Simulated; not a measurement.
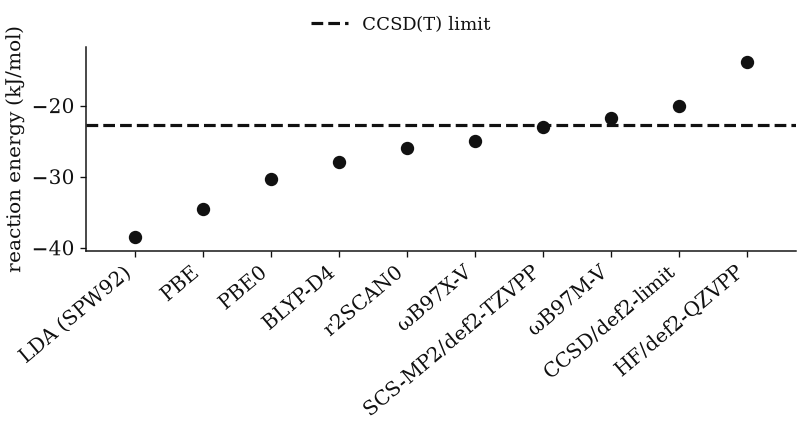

Electronic reaction energy of CH₇AlBFGe (C[B]([GeH3])[AlH][F]) + CH₅ClSi (C[SiH2]Cl) → CH₆AlFSi (C[SiH2][AlH][F]) + CH₆BClGe (C[B](Cl)[GeH3]) (SMILES in brackets) at several levels (functionals in def2-TZVPP unless a basis is named), isolated molecules at PBE0-D4 triple-zeta geometries, minima by their frequencies, no zero-point or thermal terms. The line is frozen-core CCSD(T) at the basis limit (MP2 extrapolated from triple and quadruple zeta, plus CCSD(T) less MP2 in a smaller set). No dispersion term is added to PBE, PBE0 and r2SCAN0. The distance of SCS-MP2/def2-TZVPP to the limit includes basis error. The limit lies 4.4 kJ/mol from CCSD(T)/def2-TZVPP, so the line itself is uncertain by a part of that.

Q: What range do the values span, the line included?

A: From −38.5 kJ/mol (LDA (SPW92)) to −13.8 kJ/mol (HF/def2-QZVPP).

Q: Give the values.

A:
| level | kJ/mol | less CCSD(T) limit |
| --- | --- | --- |
| LDA (SPW92) | −38.5 | −15.8 |
| PBE | −34.5 | −11.8 |
| PBE0 | −30.3 | −7.6 |
| BLYP-D4 | −27.9 | −5.2 |
| r2SCAN0 | −25.9 | −3.2 |
| ωB97X-V | −25.0 | −2.3 |
| SCS-MP2/def2-TZVPP | −23.1 | −0.4 |
| ωB97M-V | −21.7 | 1.0 |
| CCSD/def2-limit | −20.1 | 2.6 |
| HF/def2-QZVPP | −13.8 | 8.9 |
| CCSD(T) limit | −22.7 | 0.0 |

Note: no scalar relativity up to krypton; outer-core shells are correlated without core-valence functions, which makes the correlated values less sure; one conformer of each flexible molecule.
